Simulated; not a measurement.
Run report: C3H12GaSi, geometry relaxation (part 2 of 3)

Continued. System: C3H12GaSi, multiplicity 2. Method: UKS PBE0-D4/def2-TZVP. The geometry is a transition state displaced along its imaginary mode. The reaction was set up to form H1–Si6 and to break H1–C2 (atoms counted from 1 in the order of the input); sticks are drawn by distance alone.

Geometry of the input (Å):
```
H  -1.7420  -0.4269  0.6205
C  -0.5243  1.3477  0.7967
Ga 0.9756  0.6349  -0.1906
C  2.4220  -0.2350  0.8194
C  1.0555  0.9082  -2.1360
Si -2.6244  -1.4396  0.6012
H  -1.4273  1.7999  0.3232
H  -0.7130  1.1552  1.8787
H  3.0306  -0.8826  0.1869
H  3.0802  0.5361  1.2342
H  2.0384  -0.8181  1.6600
H  0.1889  1.4504  -2.5189
H  1.9577  1.4708  -2.3957
H  1.1201  -0.0529  -2.6542
H  -2.9391  -1.8609  1.9904
H  -2.0259  -2.5782  -0.1373
H  -3.8731  -1.0091  -0.0787
```

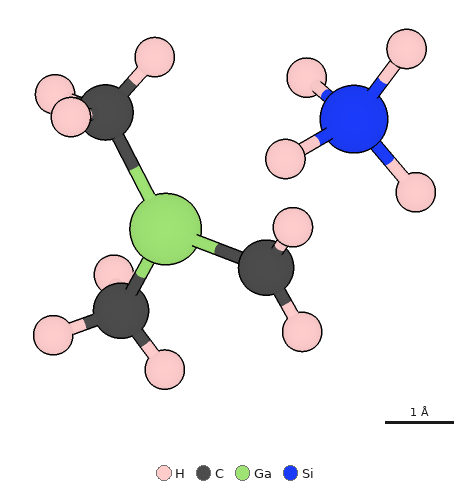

Figure 1. The geometry at step 15 of the log (ball-and-stick view, seen at a tilt).

### Trajectory as extended XYZ, continued
```
17
Properties=species:S:1:pos:R:3:forces:R:3 step=5 energy=-63547.68096
H    -1.9345   -0.5986    0.6428   -0.0026  -0.0229  -0.0079
C    -0.3755    1.5628    0.8139   -0.0888   0.0484   0.0687
Ga    1.0853    0.7756   -0.1851    0.1545  -0.0532  -0.0978
C     2.5051   -0.1807    0.8016   -0.0556   0.0221  -0.0095
C     1.1378    0.9620   -2.1503   -0.0097  -0.0137   0.0397
Si   -2.9066   -1.7241    0.6140    0.0051   0.0082   0.0013
H    -1.1982    2.1083    0.3611   -0.0386   0.0491  -0.0892
H    -0.4825    1.4881    1.8920    0.0406  -0.0231   0.0973
H     3.0704   -0.8570    0.1584    0.0019  -0.0026   0.0005
H     3.2099    0.5421    1.2254   -0.0054  -0.0019  -0.0060
H     2.0897   -0.7509    1.6360    0.0115  -0.0012  -0.0047
H     0.2837    1.5183   -2.5393   -0.0050  -0.0047  -0.0013
H     2.0524    1.4741   -2.4634   -0.0007  -0.0122   0.0131
H     1.1511   -0.0258   -2.6207    0.0009   0.0153  -0.0045
H    -3.2195   -2.1403    2.0047   -0.0042  -0.0059  -0.0037
H    -2.3180   -2.8708   -0.1251   -0.0017   0.0059   0.0031
H    -4.1508   -1.2832   -0.0660   -0.0021  -0.0076   0.0008
17
Properties=species:S:1:pos:R:3:forces:R:3 step=6 energy=-63547.68436
H    -1.9403   -0.6290    0.6322    0.0002  -0.0070  -0.0025
C    -0.3522    1.6044    0.8225   -0.0321   0.0344   0.0156
Ga    1.0978    0.7907   -0.1849    0.0084  -0.0432  -0.0077
C     2.5014   -0.1815    0.8040    0.0013   0.0140  -0.0153
C     1.1311    0.9598   -2.1493    0.0046   0.0072   0.0075
Si   -2.9165   -1.7502    0.6073    0.0097   0.0082  -0.0011
H    -1.1672    2.1584    0.3606    0.0025   0.0082  -0.0094
H    -0.4497    1.5399    1.9044    0.0155  -0.0031   0.0077
H     3.0663   -0.8587    0.1610    0.0014   0.0023   0.0026
H     3.2083    0.5349    1.2349    0.0020  -0.0045  -0.0016
H     2.0801   -0.7535    1.6337   -0.0076   0.0001   0.0008
H     0.2769    1.5177   -2.5357    0.0023   0.0015   0.0047
H     2.0465    1.4660   -2.4696   -0.0036  -0.0033  -0.0037
H     1.1376   -0.0290   -2.6167    0.0023  -0.0019   0.0048
H    -3.2291   -2.1645    1.9985   -0.0023  -0.0039  -0.0024
H    -2.3305   -2.8979   -0.1314   -0.0034  -0.0039  -0.0001
H    -4.1606   -1.3075   -0.0716   -0.0013  -0.0050   0.0001
17
Properties=species:S:1:pos:R:3:forces:R:3 step=8 energy=-63547.68738
H    -1.8950   -0.6776    0.5962   -0.0026  -0.0055  -0.0017
C    -0.3160    1.6958    0.8407   -0.0217   0.0162   0.0184
Ga    1.0847    0.8085   -0.1727    0.0383  -0.0277  -0.0249
C     2.4702   -0.1936    0.8109    0.0046   0.0042   0.0000
C     1.0984    0.9448   -2.1394    0.0020   0.0022  -0.0017
Si   -2.8857   -1.7863    0.5796    0.0014   0.0015   0.0006
H    -1.1134    2.2753    0.3794   -0.0023   0.0054   0.0137
H    -0.3951    1.6495    1.9252   -0.0087   0.0120  -0.0030
H     3.0245   -0.8791    0.1674   -0.0091   0.0017   0.0002
H     3.1901    0.5048    1.2502   -0.0121  -0.0021  -0.0033
H     2.0323   -0.7613    1.6353    0.0044  -0.0051   0.0047
H     0.2508    1.5134   -2.5246   -0.0004   0.0007  -0.0016
H     2.0195    1.4273   -2.4801   -0.0071  -0.0049   0.0058
H     1.0800   -0.0518   -2.5893   -0.0009  -0.0014  -0.0020
H    -3.1984   -2.1929    1.9732    0.0043   0.0035  -0.0041
H    -2.3190   -2.9447   -0.1570    0.0024  -0.0025  -0.0023
H    -4.1282   -1.3321   -0.0950    0.0072   0.0019   0.0012
17
Properties=species:S:1:pos:R:3:forces:R:3 step=9 energy=-63547.69262
H    -1.7459   -0.7367    0.5143   -0.0076  -0.0242  -0.0058
C    -0.2768    1.8313    0.8757   -0.0276   0.0819   0.0474
Ga    1.0449    0.8408   -0.1472    0.0269  -0.1229  -0.0632
C     2.3863   -0.2290    0.8332    0.0044   0.0450   0.0194
C     1.0150    0.9054   -2.1211    0.0552  -0.0115   0.0055
Si   -2.7697   -1.8169    0.5176    0.0150   0.0282  -0.0014
H    -1.0467    2.4569    0.4271    0.0098  -0.0190  -0.0085
H    -0.3249    1.8215    1.9633    0.0015  -0.0096  -0.0093
H     2.9174   -0.9285    0.1850   -0.0159   0.0099   0.0012
H     3.1298    0.4358    1.2876   -0.0348  -0.0316  -0.0131
H     1.9199   -0.7905    1.6480    0.0136   0.0217  -0.0260
H     0.1802    1.4917   -2.5078   -0.0018  -0.0041  -0.0019
H     1.9459    1.3437   -2.4991   -0.0567  -0.0316   0.0227
H     0.9517   -0.1071   -2.5353    0.0019   0.0663   0.0343
H    -3.0772   -2.1957    1.9207    0.0049  -0.0009  -0.0187
H    -2.2467   -2.9992   -0.2150   -0.0082   0.0160   0.0101
H    -4.0035   -1.3234   -0.1471    0.0194  -0.0134   0.0072
17
Properties=species:S:1:pos:R:3:forces:R:3 step=11 energy=-63547.69209 accepted=F
H    -1.4073   -0.8159    0.3457   -0.0629  -0.0526   0.0020
C    -0.2561    2.0049    0.9296   -0.0067   0.5212   0.2690
Ga    0.9229    0.8249   -0.1013   -0.1547   0.0320   0.0733
C     2.2124   -0.3074    0.8807   -0.0106   0.0342   0.0281
C     0.8372    0.8251   -2.0755    0.0776  -0.0575  -0.0273
Si   -2.5065   -1.8232    0.3997    0.0356  -0.0298  -0.0422
H    -0.9280    2.7599    0.4848    0.2512  -0.4346   0.1212
H    -0.1955    2.1219    2.0269   -0.0493  -0.1720  -0.5036
H     2.7117   -1.0281    0.2297   -0.0179   0.0227   0.0134
H     2.9824    0.3207    1.3447   -0.0589  -0.0447  -0.0313
H     1.7152   -0.8528    1.6888    0.0226   0.0300  -0.0335
H     0.0301    1.4497   -2.4626    0.0146  -0.0232   0.0103
H     1.7855    1.1934   -2.4897   -0.1190  -0.0505   0.0526
H     0.7029   -0.1973   -2.4515    0.0117   0.1327   0.0428
H    -2.8031   -2.1554    1.8170    0.0244   0.0232  -0.0227
H    -2.0802   -3.0544   -0.3202   -0.0127   0.0643   0.0321
H    -3.7236   -1.2661   -0.2469    0.0550   0.0047   0.0158
17
Properties=species:S:1:pos:R:3:forces:R:3 step=12 energy=-63547.70201
H    -1.5223   -0.7670    0.4107   -0.0178  -0.0264  -0.0042
C    -0.2370    1.9736    0.9113   -0.0633  -0.1681  -0.0347
Ga    0.9569    0.8177   -0.1186    0.0263   0.1316   0.0381
C     2.2724   -0.2834    0.8616   -0.0219  -0.0056   0.0171
C     0.9020    0.8515   -2.0924    0.0282  -0.0784  -0.0223
Si   -2.5913   -1.8037    0.4455    0.0326   0.0053  -0.0203
H    -1.0069    2.5999    0.4614    0.0688   0.0157   0.0077
H    -0.2806    1.9677    2.0000    0.0407   0.0437  -0.0390
H     2.7819   -0.9985    0.2128   -0.0158   0.0103   0.0135
H     3.0333    0.3640    1.3128   -0.0519  -0.0252  -0.0256
H     1.7947   -0.8315    1.6791    0.0213   0.0164  -0.0232
H     0.0878    1.4662   -2.4806    0.0109  -0.0161   0.0051
H     1.8474    1.2463   -2.4855   -0.0856  -0.0374   0.0499
H     0.7944   -0.1649   -2.4899    0.0054   0.1032   0.0267
H    -2.8907   -2.1515    1.8563    0.0090   0.0064   0.0132
H    -2.1290   -3.0157   -0.2777    0.0053   0.0130   0.0019
H    -3.8131   -1.2708   -0.2068    0.0079   0.0118  -0.0041
17
Properties=species:S:1:pos:R:3:forces:R:3 step=13 energy=-63547.71203
H    -1.4351   -0.7746    0.3674   -0.0041  -0.0061  -0.0003
C    -0.2504    1.9762    0.9178   -0.0665   0.0654   0.0790
Ga    0.9326    0.8176   -0.1066   -0.0264  -0.0195   0.0049
C     2.2286   -0.3030    0.8717    0.0175   0.0056   0.0147
C     0.8597    0.8322   -2.0771    0.0303  -0.0237  -0.0308
Si   -2.5220   -1.7899    0.4194    0.0348   0.0130  -0.0135
H    -0.9913    2.6375    0.4664    0.0649  -0.0503   0.0232
H    -0.2606    2.0162    2.0086    0.0123  -0.0047  -0.1059
H     2.7287   -1.0246    0.2232   -0.0108   0.0063   0.0084
H     2.9968    0.3366    1.3199   -0.0167  -0.0235  -0.0058
H     1.7471   -0.8436    1.6910    0.0010   0.0125  -0.0143
H     0.0455    1.4465   -2.4648    0.0029  -0.0059   0.0039
H     1.8027    1.2227   -2.4761   -0.0461  -0.0166   0.0117
H     0.7487   -0.1839   -2.4696    0.0005   0.0482   0.0263
H    -2.8132   -2.1189    1.8373    0.0056   0.0029  -0.0058
H    -2.0811   -3.0112   -0.2999   -0.0079  -0.0035   0.0026
H    -3.7369   -1.2358   -0.2286    0.0085   0.0001   0.0018
17
Properties=species:S:1:pos:R:3:forces:R:3 step=15 energy=-63547.73387
H    -1.1254   -0.7858    0.2256   -0.0343  -0.0518  -0.0071
C    -0.2517    2.0668    0.9504   -0.0332   0.0741   0.1213
Ga    0.8159    0.7830   -0.0651   -0.0973   0.0409   0.0665
C     2.0784   -0.3762    0.9103    0.0449  -0.0047   0.0230
C     0.7090    0.7622   -2.0328    0.0341  -0.0112  -0.0672
Si   -2.2692   -1.7377    0.3261    0.0212   0.0049  -0.0121
H    -0.9555    2.7656    0.4931    0.0830  -0.0848   0.0260
H    -0.2186    2.1629    2.0403    0.0145  -0.0390  -0.1996
H     2.5481   -1.1204    0.2635   -0.0224   0.0227   0.0183
H     2.8705    0.2429    1.3453   -0.0086  -0.0328  -0.0046
H     1.5881   -0.8936    1.7390   -0.0026   0.0115  -0.0097
H    -0.0952    1.3904   -2.4200    0.0101  -0.0118   0.0075
H     1.6560    1.1271   -2.4470   -0.0518  -0.0088   0.0034
H     0.5722   -0.2557   -2.4108   -0.0004   0.0427   0.0305
H    -2.5401   -2.0105    1.7589    0.0203   0.0035  -0.0002
H    -1.9195   -3.0001   -0.3747    0.0042   0.0383   0.0135
H    -3.4633   -1.1210   -0.3022    0.0182   0.0062  -0.0096
17
Properties=species:S:1:pos:R:3:forces:R:3 step=16 energy=-63547.73921
H    -0.9507   -0.7984    0.1399   -0.0848  -0.0929   0.0000
C    -0.2524    2.1058    0.9652   -0.0547   0.1080   0.1631
Ga    0.7457    0.7622   -0.0388   -0.0297  -0.0030   0.0100
C     1.9955   -0.4152    0.9380    0.0577   0.0110   0.0081
C     0.6224    0.7266   -2.0092    0.0604   0.0028  -0.0371
Si   -2.1297   -1.7056    0.2738    0.0093   0.0050  -0.0070
H    -0.9322    2.8239    0.5027    0.0682  -0.0786   0.0212
H    -0.1940    2.2300    2.0514    0.0098  -0.0510  -0.2081
H     2.4416   -1.1772    0.2938   -0.0326   0.0402   0.0311
H     2.8058    0.1911    1.3579   -0.0160  -0.0433  -0.0122
H     1.5028   -0.9133    1.7772    0.0003   0.0159  -0.0136
H    -0.1819    1.3560   -2.3947    0.0070  -0.0104   0.0115
H     1.5673    1.0860   -2.4327   -0.0499  -0.0012  -0.0017
H     0.4791   -0.2925   -2.3800   -0.0009   0.0321   0.0284
H    -2.3810   -1.9426    1.7170    0.0218   0.0026  -0.0182
H    -1.8316   -2.9889   -0.4155    0.0016   0.0685   0.0273
H    -3.3068   -1.0481   -0.3460    0.0324  -0.0057  -0.0029
17
Properties=species:S:1:pos:R:3:forces:R:3 step=17 energy=-63547.71721 accepted=F
H    -0.9789   -0.8653    0.1285   -0.0442  -0.0251   0.0083
C    -0.2359    2.1254    0.9694    0.2797  -0.4015  -0.8307
Ga    0.7582    0.7785   -0.0363   -0.0527   0.0473   0.0470
C     2.0049   -0.3969    0.9416   -0.1783   0.0776   0.0045
C     0.6322    0.7412   -2.0034   -0.1238   0.1044   0.1611
Si   -2.1704   -1.7503    0.2718    0.0399  -0.0141  -0.0312
H    -0.8726    2.8587    0.5106   -0.3349   0.3030  -0.2726
H    -0.1436    2.2696    2.0150    0.0950   0.0701   1.0734
H     2.4307   -1.1641    0.3051    0.0908  -0.1806  -0.1532
H     2.8224    0.1929    1.3504    0.1616   0.1234   0.0784
H     1.5105   -0.8807    1.7830   -0.0609  -0.0448   0.0958
H    -0.1797    1.3598   -2.3823   -0.0674   0.0459  -0.0212
H     1.5610    1.1042   -2.4350    0.2235   0.1039  -0.0985
H     0.4943   -0.2727   -2.3641   -0.0423  -0.2538  -0.0818
H    -2.4155   -1.9844    1.7178    0.0043   0.0070  -0.0460
H    -1.8773   -3.0348   -0.4191   -0.0341   0.0618   0.0414
H    -3.3405   -1.0812   -0.3528    0.0438  -0.0247   0.0251
17
Properties=species:S:1:pos:R:3:forces:R:3 step=19 energy=-63547.74571
H    -0.9089   -0.9004    0.0906   -0.0230  -0.0233  -0.0004
C    -0.2555    2.1057    0.9656    0.0545  -0.0486  -0.0984
Ga    0.7621    0.7792   -0.0374   -0.0150  -0.0368  -0.0099
C     1.9967   -0.4072    0.9493    0.0213  -0.0213   0.0157
C     0.6335    0.7462   -2.0085   -0.0073   0.0224  -0.0185
Si   -2.1382   -1.7231    0.2677    0.0284   0.0213  -0.0046
H    -0.9265    2.8220    0.4989   -0.0398   0.0359  -0.0041
H    -0.1976    2.2139    2.0438   -0.0129   0.0217   0.1073
H     2.3671   -1.2251    0.3260   -0.0160   0.0418   0.0362
H     2.8608    0.1658    1.3036   -0.0337  -0.0309  -0.0178
H     1.5102   -0.8338    1.8320    0.0283   0.0297  -0.0427
H    -0.2260    1.3125   -2.3766    0.0470  -0.0305   0.0190
H     1.5376    1.1816   -2.4480   -0.0354  -0.0120   0.0110
H     0.5604   -0.2807   -2.3769    0.0080   0.0295   0.0041
H    -2.3720   -1.9162    1.7193    0.0007  -0.0006  -0.0047
H    -1.9215   -3.0306   -0.3995   -0.0131   0.0056   0.0064
H    -3.2822   -1.0098   -0.3500    0.0082  -0.0038   0.0014
17
Properties=species:S:1:pos:R:3:forces:R:3 step=20 energy=-63547.74606
H    -0.8638   -0.9756    0.0467   -0.0410  -0.0236   0.0075
C    -0.2517    2.1097    0.9658   -0.0036  -0.1507  -0.1294
Ga    0.7529    0.7711   -0.0342    0.0759   0.0421  -0.0208
C     1.9948   -0.4040    0.9564    0.0373  -0.1014   0.0604
C     0.6367    0.7548   -2.0061   -0.0421   0.0058  -0.0687
Si   -2.1340   -1.7278    0.2603    0.0354  -0.0018  -0.0281
H    -0.9338    2.8147    0.5001   -0.0386   0.0775  -0.0100
H    -0.2131    2.1977    2.0452    0.0012   0.0537   0.1536
H     2.3149   -1.2614    0.3536   -0.0306   0.1118   0.0965
H     2.8926    0.1560    1.2520   -0.1212  -0.0697  -0.0456
H     1.5264   -0.7764    1.8760    0.0889   0.0453  -0.1169
H    -0.2546    1.2797   -2.3660    0.1032  -0.0621   0.0256
H     1.5160    1.2454   -2.4430   -0.0869  -0.0484   0.0555
H     0.6169   -0.2725   -2.3843    0.0083   0.0839  -0.0010
H    -2.3546   -1.8849    1.7187    0.0053   0.0046  -0.0130
H    -1.9942   -3.0579   -0.3877   -0.0177   0.0427   0.0248
H    -3.2515   -0.9685   -0.3534    0.0261  -0.0097   0.0096
17
Properties=species:S:1:pos:R:3:forces:R:3 step=22 energy=-63547.75207
H    -0.8358   -0.9988    0.0293   -0.0162  -0.0198   0.0014
C    -0.2896    2.0678    0.9684   -0.0630   0.0816   0.0521
Ga    0.7529    0.7607   -0.0363   -0.0106  -0.0181   0.0004
C     2.0002   -0.4073    0.9548    0.0113  -0.0222   0.0320
C     0.6422    0.7515   -2.0081    0.0071  -0.0047  -0.0350
Si   -2.1271   -1.7052    0.2619    0.0315   0.0080  -0.0200
H    -0.9678    2.7865    0.5045    0.0643  -0.0754   0.0423
H    -0.2475    2.1696    2.0543   -0.0046  -0.0152  -0.0995
H     2.3010   -1.2792    0.3688   -0.0062   0.0379   0.0220
H     2.9064    0.1515    1.2139   -0.0299  -0.0245  -0.0167
H     1.5553   -0.7527    1.8927    0.0243   0.0207  -0.0432
H    -0.2643    1.2439   -2.3691    0.0392  -0.0192   0.0111
H     1.5027    1.2817   -2.4319   -0.0429  -0.0200   0.0183
H     0.6675   -0.2692   -2.4008    0.0034   0.0520   0.0168
H    -2.3370   -1.8413    1.7235   -0.0038   0.0076  -0.0060
H    -2.0375   -3.0441   -0.3731   -0.0138   0.0142   0.0119
H    -3.2218   -0.9156   -0.3528    0.0100  -0.0028   0.0124
17
Properties=species:S:1:pos:R:3:forces:R:3 step=23 energy=-63547.75527
H    -0.7972   -1.0413    0.0039   -0.0333  -0.0300   0.0031
C    -0.3072    2.0494    0.9691   -0.0869   0.0586   0.0569
Ga    0.7471    0.7518   -0.0358   -0.0070  -0.0133   0.0016
C     2.0007   -0.4085    0.9556    0.0161  -0.0080   0.0374
C     0.6444    0.7519   -2.0078    0.0199  -0.0087  -0.0451
Si   -2.1152   -1.6908    0.2602    0.0199   0.0025  -0.0190
H    -0.9943    2.7604    0.5072    0.0643  -0.0615   0.0260
H    -0.2772    2.1431    2.0558    0.0103  -0.0142  -0.0879
H     2.2842   -1.2929    0.3806   -0.0035   0.0254   0.0144
H     2.9162    0.1477    1.1859   -0.0271  -0.0231  -0.0138
H     1.5716   -0.7322    1.9082    0.0200   0.0165  -0.0423
H    -0.2755    1.2187   -2.3685    0.0381  -0.0187   0.0094
H     1.4893    1.3136   -2.4232   -0.0492  -0.0249   0.0196
H     0.7044   -0.2643   -2.4093   -0.0014   0.0621   0.0228
H    -2.3169   -1.7985    1.7255    0.0064   0.0066  -0.0075
H    -2.0888   -3.0422   -0.3567   -0.0086   0.0362   0.0176
H    -3.1860   -0.8658   -0.3509    0.0220  -0.0055   0.0066
17
Properties=species:S:1:pos:R:3:forces:R:3 step=24 energy=-63547.75712
H    -0.6840   -1.1721   -0.0706   -0.3036  -0.1097   0.0691
C    -0.3760    1.9788    0.9720   -0.0967   0.0350   0.0679
Ga    0.7262    0.7203   -0.0342   -0.0196  -0.0166   0.0126
C     2.0040   -0.4123    0.9568    0.0671   0.0455   0.0968
C     0.6503    0.7513   -2.0066    0.1096  -0.0266  -0.1746
Si   -2.0804   -1.6420    0.2589    0.1187  -0.0713  -0.1421
H    -1.0762    2.6777    0.5136    0.0498  -0.0459  -0.0150
H    -0.3640    2.0644    2.0593    0.0324  -0.0323  -0.0691
H     2.2497   -1.3248    0.4098    0.0000   0.0081   0.0118
H     2.9385    0.1420    1.1130   -0.0739  -0.0580  -0.0146
H     1.6192   -0.6841    1.9454    0.0304   0.0196  -0.0961
H    -0.3046    1.1467   -2.3689    0.1116  -0.0494   0.0204
H     1.4507    1.4009   -2.3950   -0.1720  -0.1251   0.0634
H     0.8080   -0.2489   -2.4347   -0.0416   0.2214   0.0906
H    -2.2491   -1.6636    1.7354    0.0389  -0.0047  -0.0715
H    -2.2421   -3.0256   -0.3043    0.0255   0.3093   0.1184
H    -3.0705   -0.7086   -0.3500    0.1234  -0.0993   0.0321
```

The PBE0-D4/def2-TZVP run behind this (17 atoms in its input) took 80 s of wall time on one NVIDIA H100 GPU, with 4 threads of AMD EPYC 7R13. Command: `dft run in.yaml --threads 4 --pin off --events-out ev --progress --plain --max-ram 66560MiB --backend cuda --devices 0, --max-vram 37GiB`. The host and GPU were shared with other jobs. The program was a development build.
